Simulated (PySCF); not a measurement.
# C₆H₁₀N₂: a tour of settings, part 2 of 2

PySCF 2.14.0. Atoms count from 0. The steps go on from the part before.

## 4. Nuclear shieldings: BP86/pcSseg-1

Job settings and geometry (Å):

```
{"job": {"kind": "nmr", "xc": "BP86", "basis": "pcSseg-1", "pop": true, "grid": 1, "scf": {"guess": "vsap"}}, "charge": 0, "multiplicity": 1}
H     -2.401267    -1.941912    -0.292645
N     -2.656406    -1.056172    -0.731829
C     -1.757061    -0.188255    -0.659078
C     -0.401295    -0.324981    -0.017556
N     -0.359879    -1.531520     0.776276
C      0.710771    -0.187081    -1.099327
C      1.110520     1.153054    -0.498791
C      1.534241     0.949584     0.920000
C      0.074846     1.012101     0.588580
H     -1.951915     0.776510    -1.120333
H      0.570605    -1.697281     1.140463
H     -0.999519    -1.460043     1.561271
H      0.312632    -0.126030    -2.109788
H      1.471990    -0.965512    -1.060953
H      1.384897     2.019512    -1.076486
H      1.993984     0.015714     1.213343
H      1.937490     1.808465     1.435872
H     -0.583394     1.750165     1.019323
```

With the program's defaults for keys left out, this is: GIAO BP86/pcSseg-1 NMR shielding, non-relativistic, gas phase.

The log of the run:

```text
final grid: 66040 points
cycle   1  E = -329.3288465216  dE =  1.258e+01  |g| = 6.510e+00  |ddm| = 3.541e+01
cycle   2  E = -289.7803834779  dE =  3.955e+01  |g| = 1.317e+01  |ddm| = 3.611e+01
cycle   3  E = -340.2950291348  dE = -5.051e+01  |g| = 3.769e+00  |ddm| = 8.902e+00
cycle   4  E = -342.4422256470  dE = -2.147e+00  |g| = 2.506e+00  |ddm| = 4.810e+00
cycle   5  E = -343.9642054000  dE = -1.522e+00  |g| = 5.320e-01  |ddm| = 3.861e+00
cycle   6  E = -343.9363128607  dE =  2.789e-02  |g| = 6.634e-01  |ddm| = 9.984e-01
cycle   7  E = -344.0321094461  dE = -9.580e-02  |g| = 1.421e-01  |ddm| = 5.399e-01
cycle   8  E = -344.0356347266  dE = -3.525e-03  |g| = 7.264e-02  |ddm| = 1.984e-01
cycle   9  E = -344.0368153699  dE = -1.181e-03  |g| = 1.225e-02  |ddm| = 8.244e-02
cycle  10  E = -344.0368369593  dE = -2.159e-05  |g| = 7.586e-03  |ddm| = 2.035e-02
cycle  11  E = -344.0368495544  dE = -1.260e-05  |g| = 9.068e-04  |ddm| = 7.957e-03
cycle  12  E = -344.0368496535  dE = -9.910e-08  |g| = 3.900e-04  |ddm| = 1.178e-03
cycle  13  E = -344.0368497418  dE = -8.832e-08  |g| = 6.533e-05  |ddm| = 3.998e-04
cycle  14  E = -344.0368496889  dE =  5.288e-08  |g| = 2.386e-05  |ddm| = 1.053e-04
cycle  15  E = -344.0368496890  dE = -1.268e-10  |g| = 7.847e-06  |ddm| = 3.193e-05
converged SCF energy = -344.0368496890

GIAO shielding tensors (ppm)
atom      isotropic    diamagn.    paramagn.     s11        s22        s33       span
  0 H       20.480      34.907     -14.427     10.448     22.363     28.629     18.181
  1 N      -71.646     322.697    -394.342   -383.960    -95.775    264.798    648.757
  2 C        4.460     249.042    -244.582   -111.440     22.971    101.849    213.289
  3 C      122.147     247.168    -125.021     96.043    126.952    143.447     47.404
  4 N      214.552     315.373    -100.821    175.529    197.168    270.959     95.430
  5 C      142.866     248.085    -105.219    128.831    139.073    160.694     31.864
  6 C      173.191     252.607     -79.416    145.037    162.716    211.820     66.783
  7 C      168.815     253.585     -84.770    140.891    158.463    207.092     66.201
  8 C      155.495     249.530     -94.035    114.121    143.418    208.944     94.823
  9 H       23.604      30.251      -6.647     20.257     21.979     28.575      8.318
 10 H       30.384      33.010      -2.626     23.187     30.872     37.092     13.905
 11 H       31.796      33.341      -1.544     25.826     27.435     42.129     16.303
 12 H       29.485      30.949      -1.465     26.176     27.683     34.596      8.420
 13 H       30.521      30.663      -0.143     27.020     27.977     36.565      9.545
 14 H       30.275      31.751      -1.476     24.135     26.958     39.734     15.599
 15 H       31.411      32.427      -1.016     25.204     30.616     38.412     13.208
 16 H       30.900      30.415       0.485     25.112     26.978     40.611     15.499
 17 H       30.090      33.118      -3.028     24.512     27.160     38.599     14.086
```

Run time: 30 s. Hardware: 1 thread of Arm Neoverse V2, shared host; peak memory 0.73 GiB.

Key values: δ C2 177.9, C3 60.2, C5 39.4, C8 26.8, H0 11.23, H9 8.10 ppm.

## 5. TDDFT and polarisability: PBE0/cc-pVDZ

Same as in step 4 but for these lines:

```diff
@@ -1,2 +1,2 @@
-{"job": {"kind": "nmr", "xc": "BP86", "basis": "pcSseg-1", "pop": true, "grid": 1, "scf": {"guess": "vsap"}}, "charge": 0, "multiplicity": 1}
+{"job": {"kind": "uv", "xc": "PBE0", "basis": "cc-pVDZ", "nstates": 6, "ntriplets": 0, "tda": false}, "charge": 0, "multiplicity": 1}
 H     -2.401267    -1.941912    -0.292645
```

With the program's defaults for keys left out, this is: TDDFT PBE0/cc-pVDZ, vertical, gas phase, core orbitals frozen in the response.

The log of the run:

```text
coarse grid: 14840 points
cycle   1  E = -343.6168865948  dE =  1.410e+00  |g| = 5.049e-01  |ddm| = 7.829e+00
cycle   2  E = -343.5734345490  dE =  4.345e-02  |g| = 6.890e-01  |ddm| = 1.913e+00
cycle   3  E = -343.6770451281  dE = -1.036e-01  |g| = 1.297e-01  |ddm| = 1.035e+00
cycle   4  E = -343.6807352537  dE = -3.690e-03  |g| = 4.183e-02  |ddm| = 2.334e-01
cycle   5  E = -343.6811258690  dE = -3.906e-04  |g| = 9.106e-03  |ddm| = 6.883e-02
cycle   6  E = -343.6811445209  dE = -1.865e-05  |g| = 2.602e-03  |ddm| = 1.895e-02
cycle   7  E = -343.6811461274  dE = -1.606e-06  |g| = 3.674e-04  |ddm| = 4.481e-03
final grid: 142952 points
cycle   8  E = -343.6955150284  dE = -6.244e-05  |g| = 9.578e-03  |ddm| = 9.078e-02
cycle   9  E = -343.6955078435  dE =  7.185e-06  |g| = 1.113e-02  |ddm| = 3.819e-02
cycle  10  E = -343.6955391136  dE = -3.127e-05  |g| = 1.079e-03  |ddm| = 2.012e-02
cycle  11  E = -343.6955393492  dE = -2.357e-07  |g| = 4.010e-04  |ddm| = 2.059e-03
cycle  12  E = -343.6955393799  dE = -3.064e-08  |g| = 1.714e-04  |ddm| = 6.826e-04
cycle  13  E = -343.6955393864  dE = -6.552e-09  |g| = 2.590e-05  |ddm| = 2.541e-04
cycle  14  E = -343.6955393866  dE = -1.592e-10  |g| = 6.620e-06  |ddm| = 5.091e-05
converged SCF energy = -343.6955393866

Static polarisability (au): isotropic 71.567, principal 60.614 67.226 86.862

Singlet excitations
state   eV       nm        f      main configurations
  1   5.3045    233.7   0.00266   H->L 0.73, H-1->L 0.25
  2   6.0418    205.2   0.01133   H-1->L 0.74, H->L 0.26
  3   7.0618    175.6   0.01129   H-1->L+1 0.67, H->L+1 0.21
  4   7.1611    173.1   0.04729   H-2->L 0.86
  5   7.5125    165.0   0.00128   H->L+1 0.69, H-1->L+1 0.24
  6   7.8411    158.1   0.00652   H-3->L 0.87, H-4->L 0.10
```

It took 20 s on 1 thread of Arm Neoverse V2, shared host; peak memory 0.76 GiB.

Key values: HOMO -6.90 eV, LUMO 0.42 eV; lowest singlet 5.30 eV.

## 6. NMR shieldings: wB97X-D/pcSseg-1

Same as in step 5 but for these lines:

```diff
@@ -1,2 +1,2 @@
-{"job": {"kind": "uv", "xc": "PBE0", "basis": "cc-pVDZ", "nstates": 6, "ntriplets": 0, "tda": false}, "charge": 0, "multiplicity": 1}
+{"job": {"kind": "nmr", "xc": "wB97X-D", "basis": "pcSseg-1", "pop": false, "scf": {"level_shift": 0.3}}, "charge": 0, "multiplicity": 1}
 H     -2.401267    -1.941912    -0.292645
```

Level: GIAO wB97X-D/pcSseg-1 NMR shielding, non-relativistic, gas phase.

The log of the run:

```text
final grid: 142952 points
cycle   1  E = -343.8071877871  dE =  1.774e+00  |g| = 6.292e-01  |ddm| = 3.785e+00
cycle   2  E = -343.8836869145  dE = -7.650e-02  |g| = 4.185e-01  |ddm| = 8.326e-01
cycle   3  E = -343.9169449425  dE = -3.326e-02  |g| = 7.718e-02  |ddm| = 2.614e-01
cycle   4  E = -343.9188326270  dE = -1.888e-03  |g| = 2.290e-02  |ddm| = 1.222e-01
cycle   5  E = -343.9190866865  dE = -2.541e-04  |g| = 8.351e-03  |ddm| = 5.951e-02
cycle   6  E = -343.9191321281  dE = -4.544e-05  |g| = 3.603e-03  |ddm| = 2.612e-02
cycle   7  E = -343.9191433888  dE = -1.126e-05  |g| = 1.654e-03  |ddm| = 1.484e-02
cycle   8  E = -343.9191459814  dE = -2.593e-06  |g| = 7.490e-04  |ddm| = 6.906e-03
cycle   9  E = -343.9191465597  dE = -5.783e-07  |g| = 3.081e-04  |ddm| = 3.131e-03
cycle  10  E = -343.9191466772  dE = -1.175e-07  |g| = 1.389e-04  |ddm| = 1.278e-03
cycle  11  E = -343.9191467006  dE = -2.336e-08  |g| = 6.403e-05  |ddm| = 5.181e-04
cycle  12  E = -343.9191467055  dE = -4.939e-09  |g| = 2.848e-05  |ddm| = 2.345e-04
cycle  13  E = -343.9191467065  dE = -9.395e-10  |g| = 1.303e-05  |ddm| = 9.906e-05
level shift removed, Fock matrix diagonalised once more
converged SCF energy = -343.9191467065

GIAO shielding tensors (ppm)
atom      isotropic    diamagn.    paramagn.     s11        s22        s33       span
  0 H       20.540      34.865     -14.324     10.544     22.090     28.986     18.442
  1 N      -75.665     323.346    -399.011   -397.565   -101.635    272.206    669.771
  2 C        7.059     249.305    -242.246   -115.941     26.217    110.902    226.842
  3 C      130.538     245.054    -114.517    107.380    134.046    150.187     42.807
  4 N      221.157     316.763     -95.606    184.294    206.769    272.407     88.114
  5 C      149.834     247.606     -97.772    137.166    146.126    166.210     29.044
  6 C      179.027     253.732     -74.706    152.062    167.690    217.328     65.266
  7 C      174.308     253.290     -78.982    147.249    163.724    211.950     64.701
  8 C      162.024     250.670     -88.646    121.816    149.230    215.027     93.211
  9 H       23.835      30.177      -6.342     20.673     22.068     28.764      8.091
 10 H       30.533      33.129      -2.596     22.957     30.890     37.750     14.793
 11 H       31.834      33.407      -1.574     25.739     27.427     42.335     16.596
 12 H       29.745      31.069      -1.324     26.217     27.699     35.320      9.103
 13 H       30.691      30.726      -0.035     27.156     27.937     36.980      9.824
 14 H       30.385      31.834      -1.449     24.039     26.805     40.311     16.272
 15 H       31.457      32.380      -0.923     25.118     30.409     38.845     13.727
 16 H       31.041      30.703       0.337     25.062     26.741     41.319     16.257
 17 H       30.225      32.947      -2.723     24.457     27.049     39.168     14.712
```

It took 31 s on 1 thread of Arm Neoverse V2, shared host; peak memory 0.86 GiB.

In short: δ C2 180.0, C3 56.5, C5 37.2, C8 25.0, H0 11.29, H9 8.00 ppm.

## 7. Side by side: NMR shifts

Shifts (ppm) of some atoms, chosen among heavy atoms and hydrogens apart, with basis size and wall time:

```csv
run,C2,C3,C5,H9,H12,N1,N4,functions,time
PBE0/pcSseg-1,179.0,56.7,37.5,8.06,2.15,342.5,47.0,186,27 s
BP86/pcSseg-1,177.9,60.2,39.4,8.10,2.22,337.0,50.8,186,30 s
wB97X-D/pcSseg-1,180.0,56.5,37.2,8.00,2.09,341.7,44.9,186,31 s
```

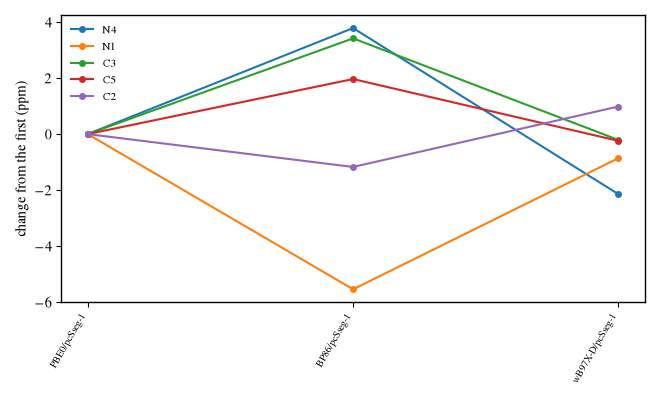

How five of the tabulated atoms move from run to run.

## 8. Comparing the runs: electronic excitations

Excitations and ground-state properties, with basis size and wall time:

```csv
run,lowest singlet (eV),brightest (eV),f,gap (eV),α (Å³),μ (D),functions,time
PBE0/def2-SVPD,5.19,6.94,0.042,7.15,11.93,3.44,240,37 s
PBE0/cc-pVDZ,5.30,7.16,0.047,7.32,10.61,3.05,162,20 s
```

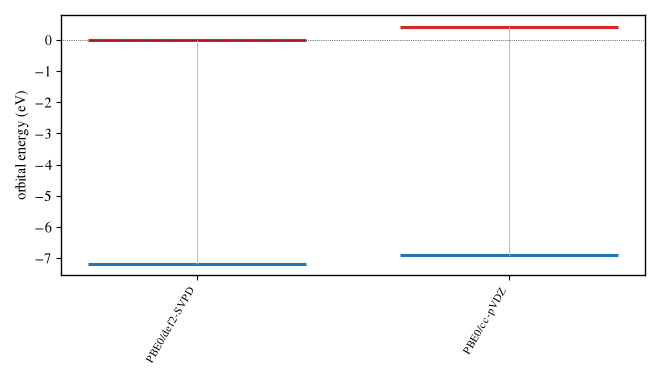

HOMO (blue) and LUMO (red) run by run.

## 9. Summary of results

This closing draws on all 2 parts.

| quantity | value |
| --- | --- |
| ¹³C shifts against TMS (PBE0/pcSseg-1) | 179.0, 56.7, 37.5, 25.1, 12.5, 8.1 ppm |
| ¹H shifts against TMS (PBE0/pcSseg-1, means over atoms taken as alike) | 11.30, 8.06, 2.15, 1.60, 1.43, 1.15, 0.80, 0.64, 0.32 ppm |
| ¹⁵N shifts against NH3 (PBE0/pcSseg-1) | 342.5, 47.0 ppm |
| lowest singlet (PBE0/def2-SVPD) | 5.19 eV (239 nm), f = 0.003 |
| brightest single state of those computed | state 5, 6.94 eV, f = 0.042 |
| lowest triplet | 4.34 eV |
| range of the shift of N4 | 44.9 to 50.8 ppm |
| range of the lowest singlet | 5.19 to 5.30 eV |

What this shows: Single values in the summary come from the first sound run of each kind (PBE0/pcSseg-1; PBE0/def2-SVPD), which need not be the best level. At PBE0/pcSseg-1: The largest span, 668 ppm, is at N1, where the paramagnetic term is -397 ppm. The lowest singlet, at 5.19 eV, is HOMO→LUMO 0.91 and is weak; of the 6 states computed, the strongest absorption comes from state 5 at 6.94 eV. The lowest triplet lies 0.84 eV below the lowest singlet (triplets in Tamm-Dancoff, singlets in full TDDFT). Across the 3 runs the shift of N4 moves most, between 44.9 (wB97X-D/pcSseg-1) and 50.8 ppm (BP86/pcSseg-1). The lowest singlet runs from 5.19 eV (PBE0/def2-SVPD) to 5.30 eV (PBE0/cc-pVDZ), while the orbital gap spans 7.15 to 7.32 eV. The lowest state need not be the same one in every run.
